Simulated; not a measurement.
# Layer-resolved density of states of Si/Rh(100)

The density of states of Si/Rh(100), projected onto the atoms of each layer (r²SCAN, 6 × 6 k-points in the plane). Symbols along the top name the layers, the dashed line is the Fermi level. The brightest or darkest 1 % of values share one colour.

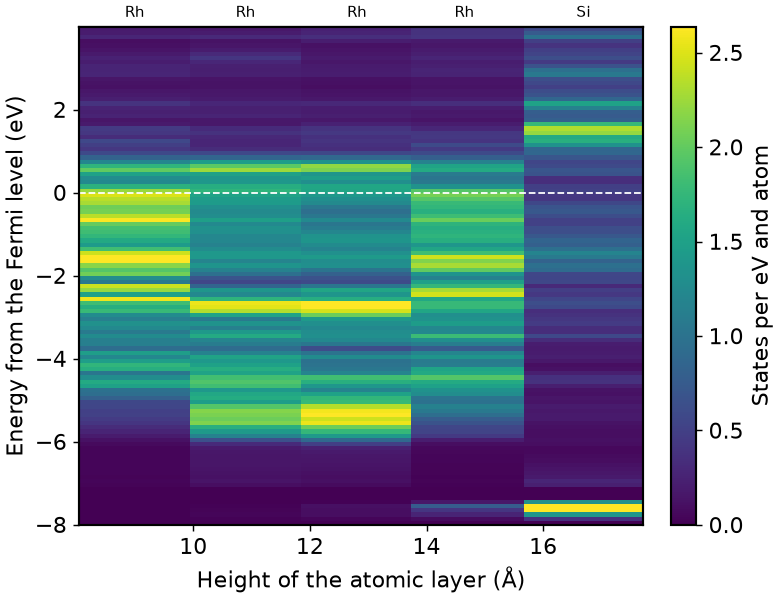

Within 1 eV of the Fermi level the Rh layer at 9.0 Å has the most states, 1.81 per eV and atom, and the Si layer at 16.7 Å (one atom a cell, where full layers have four) the fewest, 0.57. There is one Si atom to 28.9 Å² of surface. Si sits on the upper face alone, on top of metal atoms; whether it would rather sit elsewhere isn't told here. The lower face is bare.

Values given without a source come from calculations.

The run (relaxation of atoms and DOS, r2SCAN, SiRh16, 17 atoms, k-mesh 6×6×1, cutoff 500 eV) took 9.5 min on 4 threads of Arm Neoverse V1, shared host.
